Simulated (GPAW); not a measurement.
# Geometry relaxation of SiH$_{2}$S$_{2}$

System: SiH$_{2}$S$_{2}$, SMILES S[Si]S.
Method: SVWN5/dzp, scalar-relativistic datasets (GPAW 26.7.0).

The atoms were displaced at random from an optimised geometry.

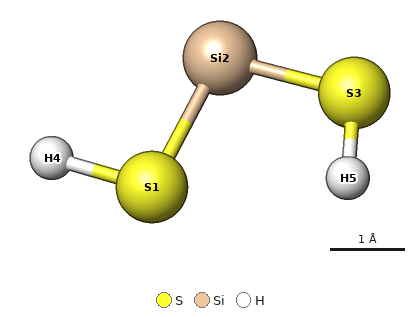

**Figure 1.** The structure as given in the input (ball-and-stick view, seen at a tilt; atoms are numbered from 1 in the order of the input). Bond lengths as drawn: H–S 1.28 to 1.56 Å and S–Si 2.05 to 2.14 Å.

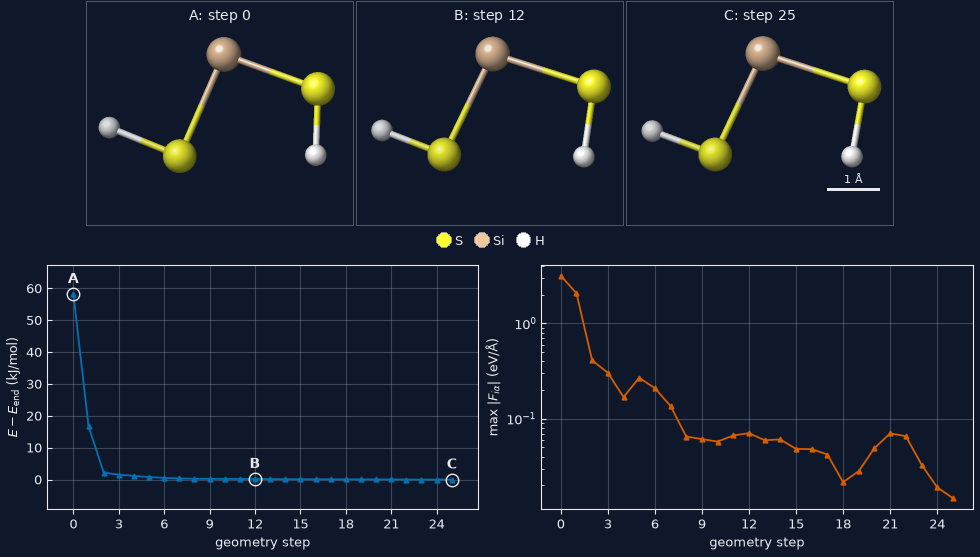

**Figure 2.** Frames of the relaxation (ball-and-stick view, seen at a tilt) above the curves, on which the letters mark them (steps are counted from 0).

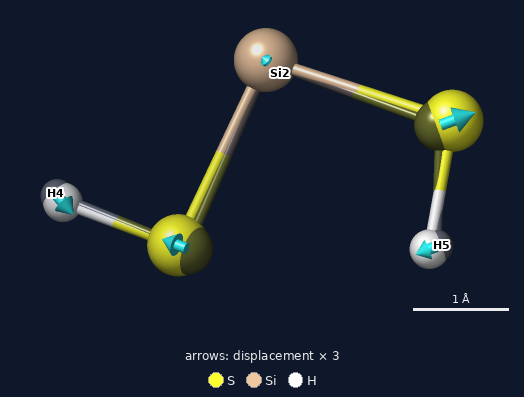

**Figure 3.** Start (faint) and end (solid) with the displacements as teal arrows, magnified 3 times (ball-and-stick view, seen at a tilt). The two geometries are laid on each other by the best rigid fit. After 25 geometry steps the energy has fallen by 58.2 kJ/mol. Largest force component: 3.2 eV/Å at the start, 0.015 eV/Å at the end. The largest move after the best rigid fit is that of S3, 0.13 Å. By element the largest moves are S 0.13 Å, H 0.09 Å, Si 0.03 Å. Among the contacts that change: S1–H4 1.559 → 1.374 Å, Si2–S3 2.047 → 2.164 Å, S3–H5 1.282 → 1.376 Å, S1–Si2 2.145 → 2.157 Å. Among the angles that change: Si2–S3–H5 108.5° → 98.8°, S1–Si2–S3 92.4° → 96.7°, Si2–S1–H4 90.5° → 94.4°. (Atoms are counted from 1 in the order of the input.)

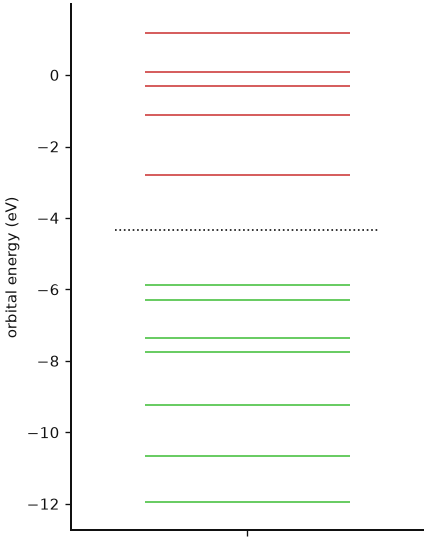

**Figure 4.** Orbital energies near the frontier; the dotted line parts filled from empty levels, and levels within 0.02 eV of each other stand side by side. Highest filled −5.89 eV, lowest empty −2.79 eV, 3.10 eV apart.

The input and output of the run follow.

The input (calc.py)
```python
from ase.io import read, write
from ase.optimize import LBFGS
from gpaw import GPAW, setup_paths
from gpaw.atom.configurations import parameters
from gpaw.atom.generator import Generator
from gpaw.utilities.adjust_cell import adjust_cell

# Geometry
atoms = read('h2s2si.sdf')
adjust_cell(atoms, 4.5, h=0.18)

# No datasets are shipped for this functional: make them
for symbol in ['H', 'S', 'Si']:
    Generator(symbol, xcname='LDA_X+LDA_C_VWN', scalarrel=True, nofiles=True, txt=None).run(**parameters[symbol])
setup_paths.insert(0, '.')

# GPAW settings
gpaw_calc = GPAW(mode='lcao',
                 symmetry='off',
                 xc='LDA_X+LDA_C_VWN',
                 h=0.18,
                 basis='dzp',
                 maxiter=100,
                 txt='h2s2si.txt')
atoms.calc = gpaw_calc

opt = LBFGS(atoms, trajectory='h2s2si.traj')
converged = opt.run(fmax=0.02, steps=100)
print('Converged:', converged)
print(f'Final energy = {atoms.get_potential_energy():.5f} eV')
print(f'r(H3-S0) = {atoms.get_distance(3, 0):.4f} Ang')
print(f'r(S2-Si1) = {atoms.get_distance(2, 1):.4f} Ang')
write('relaxed.xyz', atoms)
```

File h2s2si.sdf
```

     RDKit          3D

  5  4  0  0  0  0  0  0  0  0999 V2000
   -0.5791   -1.0385   -0.4412 S   0  0  0  0  0  0  0  0  0  0  0  0
   -0.6172    1.0024    0.2170 Si  0  0  0  0  0  3  0  0  0  0  0  0
    1.3799    0.9850    0.6678 S   0  0  0  0  0  0  0  0  0  0  0  0
   -2.0980   -0.9703   -0.7860 H   0  0  0  0  0  0  0  0  0  0  0  0
    1.8717   -0.1364    0.2895 H   0  0  0  0  0  0  0  0  0  0  0  0
  2  1  2  0
  3  2  1  0
  4  1  1  0
  5  3  1  0
M  CHG  2   1   1   2  -1
M  END
$$$$
```

Launched with:
```bash
python3 calc.py
```

The program's output
```
Step     Time          Energy          fmax
LBFGS:    0 00:00:00      -19.655838        3.671155
LBFGS:    1 00:00:06      -20.085492        2.142031
LBFGS:    2 00:00:13      -20.235876        0.483962
LBFGS:    3 00:00:18      -20.243018        0.304525
LBFGS:    4 00:00:23      -20.246747        0.237361
LBFGS:    5 00:00:27      -20.250776        0.272070
LBFGS:    6 00:00:32      -20.253292        0.228485
LBFGS:    7 00:00:36      -20.255032        0.150073
LBFGS:    8 00:00:40      -20.256154        0.071673
LBFGS:    9 00:00:44      -20.256306        0.064050
LBFGS:   10 00:00:47      -20.256563        0.058847
LBFGS:   11 00:00:50      -20.256763        0.068593
LBFGS:   12 00:00:54      -20.257018        0.072948
LBFGS:   13 00:00:57      -20.257293        0.072147
LBFGS:   14 00:01:01      -20.257565        0.072331
LBFGS:   15 00:01:05      -20.257741        0.055201
LBFGS:   16 00:01:09      -20.257962        0.062512
LBFGS:   17 00:01:13      -20.258087        0.052750
LBFGS:   18 00:01:16      -20.258158        0.029780
LBFGS:   19 00:01:19      -20.258218        0.032018
LBFGS:   20 00:01:22      -20.258293        0.054072
LBFGS:   21 00:01:26      -20.258454        0.076104
LBFGS:   22 00:01:30      -20.258638        0.070985
LBFGS:   23 00:01:33      -20.258736        0.036643
LBFGS:   24 00:01:36      -20.258790        0.021221
LBFGS:   25 00:01:38      -20.258808        0.018538
Converged: True
Final energy = -20.25881 eV
r(H3-S0) = 1.3737 Ang
r(S2-Si1) = 2.1635 Ang
```

Trajectory as extended XYZ (Å, eV, eV/Å), 26 frames, from step=0 to step=25
```
5
Properties=species:S:1:pos:R:3:forces:R:3 step=0 energy=-19.65584
S     6.3741    4.7396    5.0179   -3.1665   0.1926  -0.7249
Si    6.3360    6.7805    5.6761   -1.3652  -0.3214  -0.3727
S     8.3331    6.7630    6.1269    1.0780   3.1763   1.4922
H     4.8552    4.8078    4.6731    2.6650  -0.3855   0.5049
H     8.8248    5.6417    5.7486    0.8541  -2.6539  -0.9051
5
Properties=species:S:1:pos:R:3:forces:R:3 step=1 energy=-20.08549
S     6.3288    4.7423    5.0075   -2.0731   0.0127  -0.5389
Si    6.3164    6.7759    5.6708   -0.7616  -0.0812  -0.1530
S     8.3485    6.8084    6.1482    1.1313   0.6869   0.4693
H     4.8932    4.8022    4.6803    1.7702  -0.2674   0.3300
H     8.8371    5.6037    5.7357   -0.0300  -0.3752  -0.1179
5
Properties=species:S:1:pos:R:3:forces:R:3 step=2 energy=-20.23588
S     6.2675    4.7432    4.9919    0.2627  -0.1636   0.0181
Si    6.2934    6.7729    5.6659   -0.0384   0.0908   0.0651
S     8.3800    6.8349    6.1643    0.3962  -0.2585  -0.0969
H     4.9454    4.7944    4.6901   -0.4097  -0.0751  -0.1286
H     8.8388    5.5866    5.7301   -0.2562   0.3823   0.1497
5
Properties=species:S:1:pos:R:3:forces:R:3 step=3 energy=-20.24302
S     6.2739    4.7411    4.9929   -0.0799  -0.1052  -0.0557
Si    6.2940    6.7741    5.6669   -0.0011   0.0322   0.0523
S     8.3833    6.8308    6.1625    0.3040  -0.0078  -0.0169
H     4.9377    4.7938    4.6880   -0.0641  -0.0980  -0.0530
H     8.8356    5.5919    5.7321   -0.1839   0.1633   0.0695
5
Properties=species:S:1:pos:R:3:forces:R:3 step=4 energy=-20.24675
S     6.2730    4.7384    4.9918   -0.1269  -0.0635  -0.0409
Si    6.2935    6.7751    5.6681    0.0862  -0.0166   0.0531
S     8.3911    6.8305    6.1621    0.1658   0.1688   0.0183
H     4.9349    4.7915    4.6864   -0.0188  -0.0922  -0.0394
H     8.8312    5.5959    5.7338   -0.1237   0.0056   0.0124
5
Properties=species:S:1:pos:R:3:forces:R:3 step=5 energy=-20.25078
S     6.2688    4.7338    4.9896   -0.1051  -0.0005   0.0197
Si    6.2946    6.7757    5.6707    0.1856  -0.0667   0.0535
S     8.4043    6.8347    6.1625   -0.0108   0.2695   0.0355
H     4.9314    4.7867    4.6837   -0.0347  -0.0704  -0.0340
H     8.8234    5.6001    5.7359   -0.0605  -0.1278  -0.0363
5
Properties=species:S:1:pos:R:3:forces:R:3 step=6 energy=-20.25329
S     6.2638    4.7299    4.9884   -0.0488   0.0463   0.0704
Si    6.2987    6.7751    5.6737    0.2091  -0.0767   0.0499
S     8.4154    6.8419    6.1631   -0.1569   0.1659   0.0064
H     4.9275    4.7815    4.6808   -0.0487  -0.0450  -0.0280
H     8.8156    5.6022    5.7373   -0.0287  -0.1446  -0.0391
5
Properties=species:S:1:pos:R:3:forces:R:3 step=7 energy=-20.25503
S     6.2616    4.7292    4.9891   -0.0279   0.0314   0.0708
Si    6.3035    6.7739    5.6757    0.1360  -0.0483   0.0410
S     8.4171    6.8462    6.1631   -0.1173   0.0331  -0.0187
H     4.9250    4.7788    4.6792   -0.0315  -0.0299  -0.0179
H     8.8119    5.6014    5.7375   -0.0333  -0.0771  -0.0123
5
Properties=species:S:1:pos:R:3:forces:R:3 step=8 energy=-20.25615
S     6.2595    4.7290    4.9911   -0.0220  -0.0079   0.0441
Si    6.3101    6.7720    5.6783    0.0054  -0.0053   0.0247
S     8.4162    6.8492    6.1624   -0.0131  -0.0651  -0.0270
H     4.9222    4.7761    4.6776    0.0044  -0.0143  -0.0018
H     8.8081    5.5999    5.7377   -0.0359  -0.0123   0.0140
5
Properties=species:S:1:pos:R:3:forces:R:3 step=9 energy=-20.25631
S     6.2587    4.7287    4.9921   -0.0137  -0.0131   0.0323
Si    6.3114    6.7716    5.6791   -0.0207  -0.0008   0.0196
S     8.4161    6.8490    6.1619    0.0027  -0.0613  -0.0185
H     4.9217    4.7753    4.6772    0.0069  -0.0110   0.0005
H     8.8067    5.5995    5.7379   -0.0308  -0.0198   0.0123
5
Properties=species:S:1:pos:R:3:forces:R:3 step=10 energy=-20.25656
S     6.2572    4.7280    4.9946    0.0128  -0.0142  -0.0001
Si    6.3128    6.7709    5.6810   -0.0576   0.0046   0.0111
S     8.4159    6.8473    6.1607    0.0218  -0.0358   0.0021
H     4.9210    4.7738    4.6766    0.0027  -0.0064   0.0032
H     8.8038    5.5978    5.7386   -0.0189  -0.0468   0.0031
5
Properties=species:S:1:pos:R:3:forces:R:3 step=11 energy=-20.25676
S     6.2566    4.7275    4.9964    0.0231  -0.0073  -0.0280
Si    6.3122    6.7706    5.6824   -0.0593   0.0005   0.0078
S     8.4154    6.8448    6.1599    0.0241   0.0031   0.0185
H     4.9211    4.7730    4.6765   -0.0030  -0.0072   0.0028
H     8.8021    5.5955    5.7390   -0.0145  -0.0669  -0.0047
5
Properties=species:S:1:pos:R:3:forces:R:3 step=12 energy=-20.25702
S     6.2561    4.7267    4.9982    0.0307   0.0092  -0.0508
Si    6.3103    6.7701    5.6842   -0.0389  -0.0088   0.0069
S     8.4153    6.8417    6.1592    0.0109   0.0440   0.0268
H     4.9213    4.7718    4.6765   -0.0102  -0.0099   0.0018
H     8.7995    5.5915    5.7394   -0.0158  -0.0706  -0.0092
5
Properties=species:S:1:pos:R:3:forces:R:3 step=13 energy=-20.25729
S     6.2558    4.7261    4.9990    0.0314   0.0260  -0.0595
Si    6.3080    6.7695    5.6863   -0.0066  -0.0156   0.0087
S     8.4158    6.8393    6.1588   -0.0098   0.0452   0.0185
H     4.9211    4.7702    4.6764   -0.0103  -0.0124   0.0026
H     8.7961    5.5865    5.7399   -0.0230  -0.0474  -0.0047
5
Properties=species:S:1:pos:R:3:forces:R:3 step=14 energy=-20.25756
S     6.2558    4.7256    4.9989    0.0174   0.0352  -0.0608
Si    6.3058    6.7683    5.6892    0.0210  -0.0159   0.0114
S     8.4166    6.8374    6.1586   -0.0282   0.0138  -0.0004
H     4.9205    4.7677    4.6762    0.0013  -0.0138   0.0068
H     8.7911    5.5801    5.7405   -0.0290  -0.0010   0.0088
5
Properties=species:S:1:pos:R:3:forces:R:3 step=15 energy=-20.25774
S     6.2561    4.7260    4.9977    0.0047   0.0264  -0.0483
Si    6.3049    6.7674    5.6912    0.0248  -0.0102   0.0118
S     8.4168    6.8366    6.1584   -0.0292  -0.0126  -0.0105
H     4.9201    4.7660    4.6761    0.0097  -0.0137   0.0099
H     8.7876    5.5765    5.7410   -0.0316   0.0279   0.0180
5
Properties=species:S:1:pos:R:3:forces:R:3 step=16 energy=-20.25796
S     6.2566    4.7267    4.9951   -0.0070   0.0068  -0.0119
Si    6.3043    6.7659    5.6942    0.0137   0.0003   0.0103
S     8.4166    6.8354    6.1580   -0.0220  -0.0316  -0.0155
H     4.9195    4.7631    4.6761    0.0173  -0.0121   0.0137
H     8.7818    5.5722    5.7422   -0.0306   0.0481   0.0258
5
Properties=species:S:1:pos:R:3:forces:R:3 step=17 energy=-20.25809
S     6.2566    4.7270    4.9935   -0.0032  -0.0031   0.0128
Si    6.3042    6.7646    5.6973   -0.0059   0.0061   0.0053
S     8.4164    6.8339    6.1574   -0.0153  -0.0225  -0.0088
H     4.9189    4.7602    4.6762    0.0179  -0.0094   0.0166
H     8.7760    5.5688    5.7437   -0.0210   0.0421   0.0238
5
Properties=species:S:1:pos:R:3:forces:R:3 step=18 energy=-20.25816
S     6.2567    4.7272    4.9930    0.0006  -0.0089   0.0203
Si    6.3039    6.7641    5.6988   -0.0176   0.0073   0.0017
S     8.4157    6.8328    6.1569   -0.0096   0.0026   0.0030
H     4.9190    4.7587    4.6766    0.0127  -0.0085   0.0166
H     8.7730    5.5677    5.7448   -0.0124   0.0216   0.0163
5
Properties=species:S:1:pos:R:3:forces:R:3 step=19 energy=-20.25822
S     6.2568    4.7272    4.9931    0.0078  -0.0084   0.0211
Si    6.3033    6.7638    5.6999   -0.0239   0.0052  -0.0013
S     8.4149    6.8321    6.1567   -0.0062   0.0283   0.0137
H     4.9194    4.7575    4.6772    0.0034  -0.0084   0.0151
H     8.7706    5.5672    5.7459   -0.0048   0.0000   0.0080
5
Properties=species:S:1:pos:R:3:forces:R:3 step=20 energy=-20.25829
S     6.2571    4.7271    4.9935    0.0113  -0.0047   0.0180
Si    6.3021    6.7637    5.7010   -0.0239   0.0015  -0.0034
S     8.4138    6.8318    6.1567   -0.0057   0.0492   0.0216
H     4.9200    4.7560    4.6783   -0.0068  -0.0090   0.0131
H     8.7680    5.5670    5.7473    0.0009  -0.0173   0.0015
5
Properties=species:S:1:pos:R:3:forces:R:3 step=21 energy=-20.25845
S     6.2579    4.7268    4.9945    0.0144   0.0058   0.0097
Si    6.2991    6.7635    5.7036   -0.0193  -0.0047  -0.0068
S     8.4116    6.8324    6.1572   -0.0078   0.0703   0.0280
H     4.9211    4.7524    4.6811   -0.0239  -0.0086   0.0092
H     8.7618    5.5667    5.7507    0.0065  -0.0361  -0.0050
5
Properties=species:S:1:pos:R:3:forces:R:3 step=22 energy=-20.25864
S     6.2595    4.7265    4.9958    0.0094   0.0158  -0.0015
Si    6.2937    6.7628    5.7081   -0.0125  -0.0094  -0.0104
S     8.4077    6.8346    6.1584   -0.0097   0.0656   0.0253
H     4.9225    4.7454    4.6862   -0.0406  -0.0044   0.0038
H     8.7502    5.5659    5.7569    0.0200  -0.0430  -0.0071
5
Properties=species:S:1:pos:R:3:forces:R:3 step=23 energy=-20.25874
S     6.2600    4.7267    4.9960   -0.0020   0.0116  -0.0062
Si    6.2933    6.7634    5.7068   -0.0066  -0.0067  -0.0071
S     8.4072    6.8367    6.1592   -0.0059   0.0330   0.0149
H     4.9225    4.7460    4.6869   -0.0331  -0.0059   0.0046
H     8.7521    5.5679    5.7570    0.0133  -0.0245  -0.0002
5
Properties=species:S:1:pos:R:3:forces:R:3 step=24 energy=-20.25879
S     6.2601    4.7271    4.9957   -0.0143   0.0029  -0.0053
Si    6.2932    6.7636    5.7057   -0.0022  -0.0004  -0.0028
S     8.4070    6.8386    6.1600   -0.0038  -0.0118   0.0009
H     4.9218    4.7463    4.6874   -0.0191  -0.0060   0.0071
H     8.7535    5.5693    5.7571    0.0056   0.0011   0.0090
5
Properties=species:S:1:pos:R:3:forces:R:3 step=25 energy=-20.25881
S     6.2599    4.7272    4.9955   -0.0136  -0.0060   0.0067
Si    6.2929    6.7634    5.7061   -0.0019  -0.0004  -0.0032
S     8.4069    6.8385    6.1601   -0.0126  -0.0094   0.0069
H     4.9213    4.7457    4.6876   -0.0147  -0.0064   0.0093
H     8.7529    5.5686    5.7574    0.0042   0.0055   0.0116
```

Key numbers

- outcome: converged
- energy relative to the program's reference atoms: −20.2588 eV
- basis functions: 49
- largest force: 0.019 eV/Å
- HOMO: −5.89 eV
- LUMO: −2.79 eV
- dipole moment: 1.08 D
- hardware: 1 thread of Arm Neoverse V1, 24 GiB of memory available, shared host
- wall time: 1.8 min
- peak memory: 0.71 GiB

Further notes kept with the run: datasets made with stock radii, not tested.
